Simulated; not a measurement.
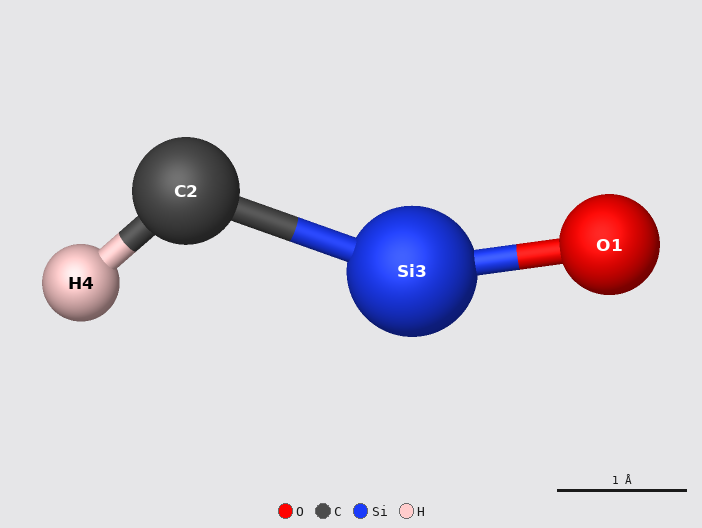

The atoms are numbered. State: charge +1, singlet. Computed geometry: PBE-D4/def2-SVP optimisation. No frequency run is at hand to confirm it as a minimum.

What are the angles Si3–C2–H4, O1–Si3–C2?

```tsv
angle	degrees
Si3–C2–H4	115.1
O1–Si3–C2	150.3
```

Cost: the calculation behind this (4 atoms in its input) took 7 s of wall time on 2 threads of Arm Neoverse V1. The host was shared, so the time is rough. The program was a development build.
